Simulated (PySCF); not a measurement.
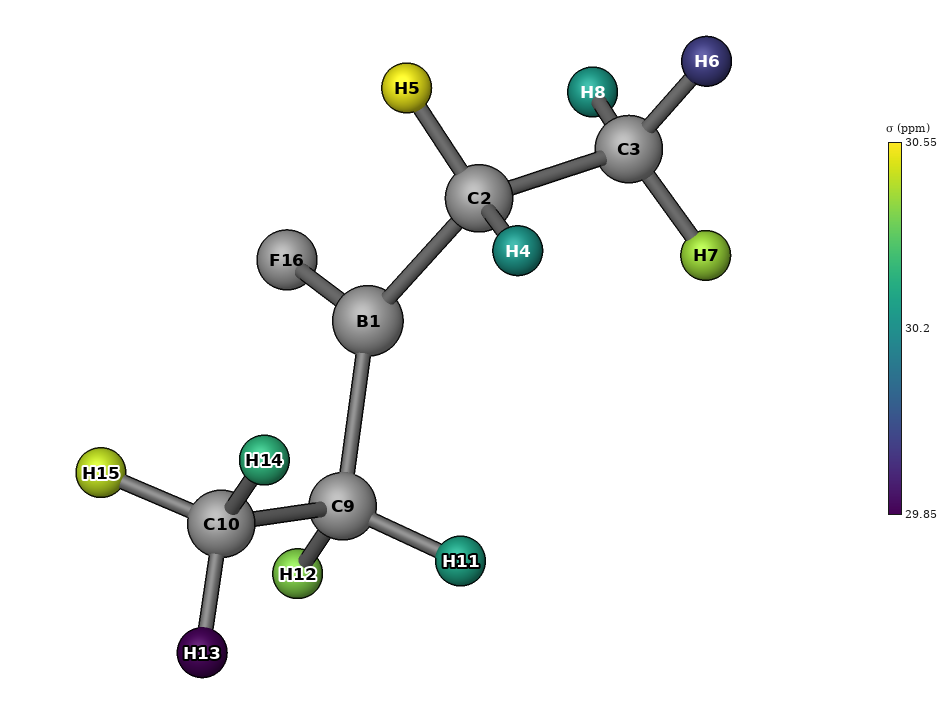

Atoms are coloured by their isotropic NMR shieldings (H only, the others grey). The computed structure is the end point of a PBE0-D3(BJ)/def2-SVP optimisation. No frequency run is at hand to confirm it as a minimum. Properties computed with GIAO KT2/pcSseg-1 NMR shielding, non-relativistic, gas phase (PySCF 2.14.0).

Which H atom is the most shielded (lowest chemical shift)?

Answer. H5 (30.53 ppm).

Which H atom is the least shielded (highest chemical shift)?

Answer. H13 (29.86 ppm).

How wide is the range of H shifts?

Answer. 0.67 ppm.

Give the isotropic NMR shieldings of the H atoms atom by atom.

```csv
atom,σ (ppm)
H4,30.22
H5,30.53
H6,29.98
H7,30.45
H8,30.23
H11,30.26
H12,30.42
H13,29.86
H14,30.31
H15,30.48
```

Cost: the KT2/pcSseg-1 NMR shielding run behind this (16 atoms in its input) needed 30 s of wall time on one thread of Arm Neoverse N1, with a peak memory of 0.66 GiB. The host was shared with other jobs.
